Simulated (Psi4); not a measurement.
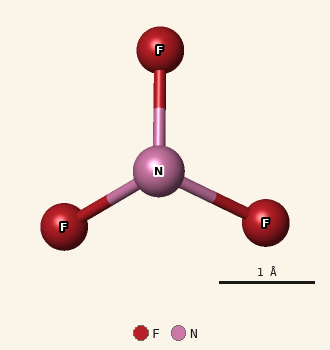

The input geometry (ball-and-stick view, seen on its broad side).

# NF3: polarizability calculation

System: NF3, SMILES FN(F)F.
Method: HF/6-31++G**, UHF (Psi4 1.11).

The geometry comes from this level: GFN2-xTB.

### Input (job.py)
```python
import psi4

psi4.set_memory(1600000000)
psi4.set_num_threads(1)
psi4.core.set_output_file('output.dat', False)

with open('f3n.xyz') as f:
    atoms = ''.join(f.readlines()[2:])
geom = psi4.geometry('0 1\n' + atoms + 'no_reorient\nno_com')

psi4.set_options({
    'basis': '6-31++G**',
    'reference': 'uhf',
    'scf_type': 'mem_df',
    'diis': False,
    'maxiter': 60,
})

e = psi4.properties("hf", properties=['dipole_polarizabilities'], molecule=geom)
print('E =', round(e, 9))
```

### File f3n.xyz
```
4
F3N
F      0.623050    -0.000560     1.070480
N      0.341300    -0.071640    -0.257040
F     -0.635810    -1.014280    -0.318110
F     -0.328540     1.086490    -0.495330
```

Run on 1 thread of Intel Xeon @ 2.50GHz (Skylake/Cascade Lake), 96 GiB of memory available, shared host.

Launch command:
```bash
python job.py
```

### Output
```
=> Loading Basis Set <=

    Name: 6-31++G**
    Role: ORBITAL
    Keyword: BASIS

         ---------------------------------------------------------
                                   SCF
                              UHF Reference
                        1 Threads,   1525 MiB Core
         ---------------------------------------------------------

  ==> Geometry <==

    Molecular point group: c1
    Full point group: C1

    Geometry (in Angstrom), charge = 0, multiplicity = 1:

       Center              X                  Y                   Z               Mass
    ------------   -----------------  -----------------  -----------------  -----------------
         F            0.623050000000    -0.000560000000     1.070480000000    18.998403162730
         N            0.341300000000    -0.071640000000    -0.257040000000    14.003074004430
         F           -0.635810000000    -1.014280000000    -0.318110000000    18.998403162730
         F           -0.328540000000     1.086490000000    -0.495330000000    18.998403162730

  Running in c1 symmetry.

  Rotational constants: A =      0.35922  B =      0.35907  C =      0.19547 [cm^-1]
  Rotational constants: A =  10769.03445  B =  10764.58416  C =   5859.90055 [MHz]
  Nuclear repulsion =  133.948493292085772

  Charge       = 0
  Multiplicity = 1
  Electrons    = 34
  Nalpha       = 17
  Nbeta        = 17

  ==> Algorithm <==

  SCF Algorithm Type is MEM_DF.
  DIIS disabled.
  MOM disabled.
  Fractional occupation disabled.
  Guess Type is SAD.
  Energy threshold   = 1.00e-06
  Density threshold  = 1.00e-06
  Integral threshold = 1.00e-12

  ==> Primary Basis <==

  Basis Set: 6-31++G**
    Blend: 6-31++G**
    Number of shells: 32
    Number of basis functions: 76
    Number of Cartesian functions: 76
    Spherical Harmonics?: false
    Max angular momentum: 2

   => Loading Basis Set <=

    Name: (6-31++G** AUX)
    Role: JKFIT
    Keyword: DF_BASIS_SCF

  ==> Integral Setup <==

  DFHelper Memory: AOs need 0.020 GiB; user supplied 1.118 GiB.
  SCF_SUBTYPE=INCORE selected. In-core MEM_DF algorithm will be used.
  Using in-core AOs.

  ==> MemDFJK: Density-Fitted J/K Matrices <==

    J tasked:                   Yes
    K tasked:                   Yes
    wK tasked:                   No
    Memory [MiB]:              1144
    Algorithm:                 Core
    Schwarz Cutoff:           1E-12
    Mask sparsity (%):       0.1039
    Fitting Condition:        1E-10

   => Auxiliary Basis Set <=

  Basis Set: (6-31++G** AUX)
    Blend: AUG-CC-PVDZ-JKFIT
    Number of shells: 112
    Number of basis functions: 404
    Number of Cartesian functions: 404
    Spherical Harmonics?: false
    Max angular momentum: 3

  Minimum eigenvalue in the overlap matrix is 1.5010904526E-03.
  Reciprocal condition number of the overlap matrix is 1.7986708548E-04.
    Using symmetric orthogonalization.

  ==> Pre-Iterations <==

  SCF Guess: Superposition of Atomic Densities via on-the-fly atomic UHF (no occupation information).

   -------------------------
    Irrep   Nso     Nmo
   -------------------------
     A         76      76
   -------------------------
    Total      76      76
   -------------------------

  ==> Iterations <==

                           Total Energy        Delta E     RMS |[F,P]|

   @DF-UHF iter SAD:  -351.89968987326336   -3.51900e+02   0.00000e+00
   @DF-UHF iter   1:  -352.40572165679635   -5.06032e-01   7.78561e-03 ADIIS
   @DF-UHF iter   2:  -352.48848708347657   -8.27654e-02   5.77483e-03 ADIIS
   @DF-UHF iter   3:  -352.53836826061251   -4.98812e-02   2.58319e-03 ADIIS
   @DF-UHF iter   4:  -352.54581525758329   -7.44700e-03   1.83076e-03 ADIIS
   @DF-UHF iter   5:  -352.55126822145803   -5.45296e-03   5.30277e-04 ADIIS
   @DF-UHF iter   6:  -352.55154995174877   -2.81730e-04   4.16979e-04 ADIIS
   @DF-UHF iter   7:  -352.55185047683278   -3.00525e-04   6.67823e-05
   @DF-UHF iter   8:  -352.55186095154772   -1.04747e-05   4.05739e-05
   @DF-UHF iter   9:  -352.55186416950170   -3.21795e-06   3.25616e-05
   @DF-UHF iter  10:  -352.55186536291689   -1.19342e-06   2.26477e-05
   @DF-UHF iter  11:  -352.55186588954206   -5.26625e-07   1.78957e-05
   @DF-UHF iter  12:  -352.55186615304331   -2.63501e-07   1.31167e-05
   @DF-UHF iter  13:  -352.55186629465857   -1.41615e-07   1.01657e-05
   @DF-UHF iter  14:  -352.55186637367905   -7.90205e-08   7.60385e-06
   @DF-UHF iter  15:  -352.55186641853811   -4.48591e-08   5.83172e-06
   @DF-UHF iter  16:  -352.55186644422872   -2.56906e-08   4.39903e-06
   @DF-UHF iter  17:  -352.55186645899579   -1.47671e-08   3.35683e-06
   @DF-UHF iter  18:  -352.55186646750133   -8.50554e-09   2.54156e-06
   @DF-UHF iter  19:  -352.55186647240481   -4.90348e-09   1.93481e-06
   @DF-UHF iter  20:  -352.55186647523237   -2.82756e-09   1.46739e-06
   @DF-UHF iter  21:  -352.55186647686384   -1.63146e-09   1.11582e-06
   @DF-UHF iter  22:  -352.55186647780459   -9.40759e-10   8.46932e-07
  Energy and wave function converged.

  ==> Post-Iterations <==

   @Spin Contamination Metric:  -4.973799150E-14
   @S^2 Expected:                0.000000000E+00
   @S^2 Observed:               -4.973799150E-14
   @S   Expected:                0.000000000E+00
   @S   Observed:                0.000000000E+00

    Orbital Energies [Eh]
    ---------------------

    Alpha Occupied:

       1A    -26.411098     2A    -26.411076     3A    -26.411049
       4A    -15.918863     5A     -1.810174     6A     -1.669763
       7A     -1.669718     8A     -1.124919     9A     -0.863042
      10A     -0.863012    11A     -0.853753    12A     -0.748538
      13A     -0.748507    14A     -0.692202    15A     -0.692175
      16A     -0.689024    17A     -0.555079

    Alpha Virtual:

      18A      0.123435    19A      0.140233    20A      0.140242
      21A      0.152135    22A      0.240938    23A      0.263223
      24A      0.263277    25A      0.317246    26A      0.317257
      27A      0.351068    28A      0.351082    29A      0.358952
      30A      0.422899    31A      0.443879    32A      0.444471
      33A      0.444478    34A      0.511794    35A      0.549284
      36A      0.549288    37A      1.030495    38A      1.030508
      39A      1.032374    40A      1.424846    41A      1.424935
      42A      1.449505    43A      1.771399    44A      1.771426
      45A      1.799339    46A      1.821443    47A      1.825890
      48A      1.825905    49A      1.880000    50A      1.915304
      51A      1.915332    52A      1.986884    53A      2.049605
      54A      2.076513    55A      2.076631    56A      2.090414
      57A      2.115068    58A      2.115166    59A      2.262089
      60A      2.262105    61A      2.398196    62A      2.412816
      63A      2.412939    64A      2.517563    65A      2.517766
      66A      2.544102    67A      2.965333    68A      2.965369
      69A      3.013690    70A      3.399548    71A      3.399770
      72A      3.573629    73A      4.359169    74A      5.789246
      75A      5.789310    76A      6.864753

    Beta Occupied:

       1A    -26.411098     2A    -26.411076     3A    -26.411049
       4A    -15.918863     5A     -1.810174     6A     -1.669763
       7A     -1.669718     8A     -1.124919     9A     -0.863042
      10A     -0.863012    11A     -0.853753    12A     -0.748538
      13A     -0.748507    14A     -0.692202    15A     -0.692175
      16A     -0.689024    17A     -0.555079

    Beta Virtual:

      18A      0.123435    19A      0.140233    20A      0.140242
      21A      0.152135    22A      0.240938    23A      0.263223
      24A      0.263277    25A      0.317246    26A      0.317257
      27A      0.351068    28A      0.351082    29A      0.358952
      30A      0.422899    31A      0.443879    32A      0.444471
      33A      0.444478    34A      0.511794    35A      0.549284
      36A      0.549288    37A      1.030495    38A      1.030508
      39A      1.032374    40A      1.424846    41A      1.424935
      42A      1.449505    43A      1.771399    44A      1.771426
      45A      1.799339    46A      1.821443    47A      1.825890
      48A      1.825905    49A      1.880000    50A      1.915304
      51A      1.915332    52A      1.986884    53A      2.049605
      54A      2.076513    55A      2.076631    56A      2.090414
      57A      2.115068    58A      2.115166    59A      2.262089
      60A      2.262105    61A      2.398196    62A      2.412816
      63A      2.412939    64A      2.517563    65A      2.517766
      66A      2.544102    67A      2.965333    68A      2.965369
      69A      3.013690    70A      3.399548    71A      3.399770
      72A      3.573629    73A      4.359169    74A      5.789246
      75A      5.789310    76A      6.864753

    Final Occupation by Irrep:
              A
    DOCC [    17 ]
    SOCC [     0 ]
    NA   [    17 ]
    NB   [    17 ]

  @DF-UHF Final Energy:  -352.55186647780459

   => Energetics <=

    Nuclear Repulsion Energy =            133.9484932920857716
    One-Electron Energy =                -756.7367358111775957
    Two-Electron Energy =                 270.2363760412872011
    Total Energy =                       -352.5518664778045945

  UHF NO Occupations:
  HONO-2 :   15  A 2.0000000
  HONO-1 :   16  A 2.0000000
  HONO-0 :   17  A 2.0000000
  LUNO+0 :   18  A 0.0000000
  LUNO+1 :   19  A 0.0000000
  LUNO+2 :   20  A 0.0000000
  LUNO+3 :   21  A 0.0000000

Computation Completed

Properties will be evaluated at   0.000000,   0.000000,   0.000000 [a0]

Properties computed using the HF density matrix

 Multipole Moments:

 ------------------------------------------------------------------------------------
     Multipole            Electronic (a.u.)      Nuclear  (a.u.)        Total (a.u.)
 ------------------------------------------------------------------------------------

 L = 1.  Multiply by 2.5417464519 to convert [e a0] to [Debye]
 Dipole X            :          1.3874870           -1.2899271            0.0975600
 Dipole Y            :         -0.2913015            0.2709300           -0.0203715
 Dipole Z            :         -1.0447432            0.9714704           -0.0732728
 Magnitude           :                                                    0.1237006

 ------------------------------------------------------------------------------------

         ---------------------------------------------------------
                       CPSCF Linear Response Solver
         ---------------------------------------------------------

   ==> Requested Responses <==

    Dipole polarizabilities

   ==> Coupled-Perturbed UHF Solver <==

    Maxiter             =         100
    Convergence         =   1.000E-06
    Number of equations =           6
   -----------------------------------------------------
     Iter   Residual RMS      Max RMS  Remain  Time [s]
   -----------------------------------------------------
    Guess      2.057e+00    2.068e+00       3         0
        1      8.115e-01    8.686e-01       3         0
        2      2.663e-01    2.820e-01       3         0
        3      7.449e-02    7.731e-02       3         0
        4      3.082e-02    3.487e-02       3         0
        5      1.005e-02    1.068e-02       3         0
        6      2.701e-03    2.746e-03       3         0
        7      1.114e-03    1.170e-03       3         0
        8      3.444e-04    3.906e-04       3         0
        9      7.537e-05    8.003e-05       3         1
       10      1.656e-05    1.908e-05       3         1
       11      3.723e-06    4.437e-06       3         1
       12      9.194e-07    1.027e-06       1         1
       13      7.043e-07    3.816e-07       0         1
   -----------------------------------------------------

    Solver has converged.

   ==> Response Properties <==

    => Dipole polarizabilities <=

              X          Y          Z
    ----- ---------- ---------- ----------
      X     13.33486    0.82469    2.95657
      Y      0.82469   17.08414   -0.61866
      Z      2.95657   -0.61866   15.02996

	total time  =          3 seconds =       0.05 minutes
```

### Standard output
```
E = -352.551866478
```

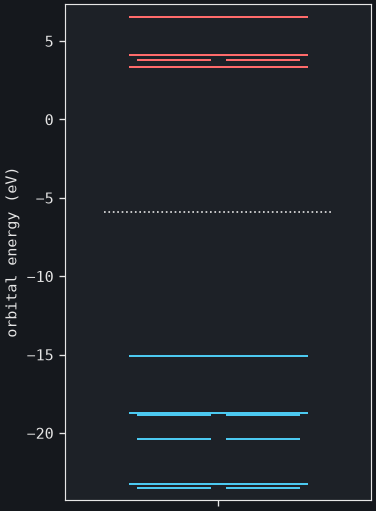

Orbital energies near the frontier; the dotted line parts filled from empty levels, and levels within 0.02 eV of each other stand side by side. Highest filled −15.10 eV, lowest empty 3.36 eV, 18.46 eV apart.

### Key numbers

- outcome: converged
- total energy: −352.551866 hartree
- basis functions: 76
- HOMO: −15.10 eV
- LUMO: 3.36 eV
- dipole moment: 0.31 D
- wall time: 4.2 s
- peak memory: 0.21 GiB

### Notes

Settings chosen away from the usual ones: diis set to false.
